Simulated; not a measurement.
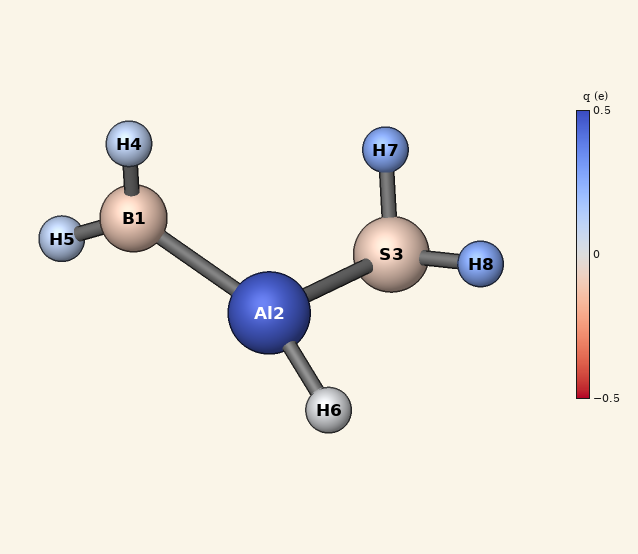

Atoms are coloured by their Mulliken charges. The species has charge +1 and is a spin singlet. The computed structure is the end point of a PBE0-D4/def2-TZVP optimisation. No frequency run is at hand to confirm it as a minimum. Level of theory: RKS PBE0-D4/def2-TZVP.

Question: Which atom carries the highest charge (most positive or least negative)?

Answer: Al2 (0.46 e).

Question: And the lowest?

Answer: B1, S3 (−0.09 e).

List the Mulliken charges.

```
atom  value (e)
  B1      −0.09
 Al2       0.46
  S3      −0.09
  H4       0.10
  H5       0.10
  H6       0.01
  H7       0.25
  H8       0.26
```

Mulliken values depend strongly on the basis set and can even reverse the polarity of a bond.

Cost: the PBE0-D4/def2-TZVP run behind this (8 atoms in its input) took 18 s of wall time on 2 threads of Arm Neoverse V2. The host was shared, so the time is rough. The program was a development build.
